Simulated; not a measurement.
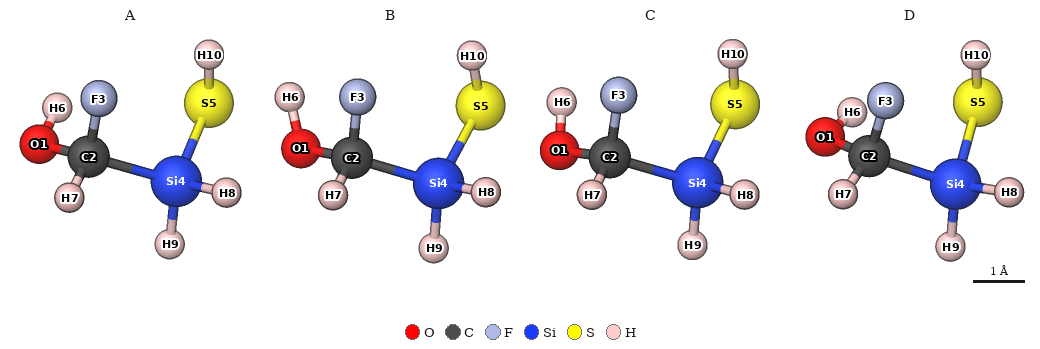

4 geometries from one relaxation of CH5FOSSi (coarse preliminary run), in shuffled order. A ball-and-stick model, seen from a free direction.

The start comes from a force field.

These are results of RKS PBE-D4/def2-SVP, not measurements. (force threshold 0.03 eV/Å; at most 200 steps)

Put them in the order of the run, from the start to the converged end.

B, C, A, D. They are steps 0, 3, 5, 12, at +16.6 kcal/mol, +5.85 kcal/mol, +1.76 kcal/mol relative to the last. The largest move after the best rigid fit is that of H6, 1.10 Å. Largest moves by element: H 1.10 Å, S 0.46 Å, F 0.43 Å, O 0.26 Å, C 0.19 Å, Si 0.06 Å. Some distances before and after: C2–Si4 1.861 → 1.932 Å, C2–F3 1.363 → 1.422 Å, O1–H6 1.042 → 0.988 Å, Si4–H8 1.456 → 1.501 Å. Among the angles between lasting bonds that change: O1–C2–Si4 121.3° → 111.5°, C2–Si4–S5 109.2° → 101.6°, Si4–C2–H7 108.6° → 115.5°. Among other motions, groups turn about O1–C2 by about 75°. Over 11 accepted moves (12 points after the start) the energy falls by 16.6 kcal/mol. Largest force component: 2.5 eV/Å at the start, 0.011 eV/Å at the end. The line search rejected the trial step at point 8 of the run, counted from 0.

Run time: the run behind this (10 atoms in its input) took 14 s (wall time) on 4 threads of Arm Neoverse V2. The command was `dft run in.yaml --threads 4 --pin off --events-out ev --progress --plain --max-ram 10444MiB`. The host was shared with other jobs. The program was a development build.
